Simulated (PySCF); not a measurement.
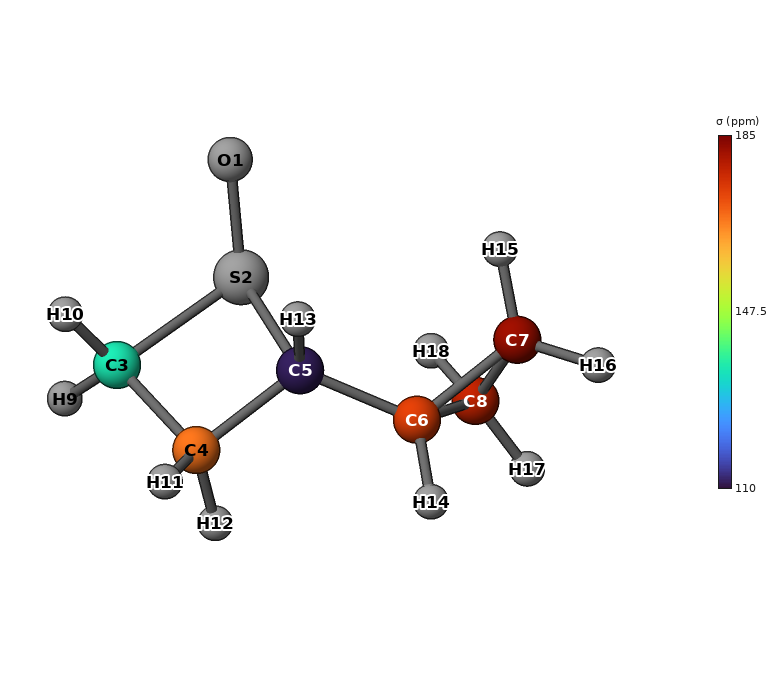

Atoms are coloured by their isotropic NMR shieldings (C only, the others grey). Geometry: an image of a reaction path computed with GFN2-xTB, not a minimum. Method: GIAO PBE0/pcSseg-1 NMR shielding, non-relativistic, gas phase (PySCF 2.14.0).

Q: Which C atom is the most shielded (lowest chemical shift)?

A: C7 (181.6 ppm).

Q: Which C atom is the least shielded (highest chemical shift)?

A: C5 (111.5 ppm).

Q: How wide is the range of C shifts?

A: 70.1 ppm.

Give the isotropic NMR shieldings of the C atoms atom by atom.

| atom | σ (ppm) |
| --- | --- |
| C3 | 135.5 |
| C4 | 167.2 |
| C5 | 111.5 |
| C6 | 173.3 |
| C7 | 181.6 |
| C8 | 177.6 |

Timing: the PBE0/pcSseg-1 NMR shielding run behind this (18 atoms in its input) took 22 s on one thread of AMD EPYC 7R13, with a peak memory of 0.87 GiB. The host was shared with other jobs, which can slow a run.
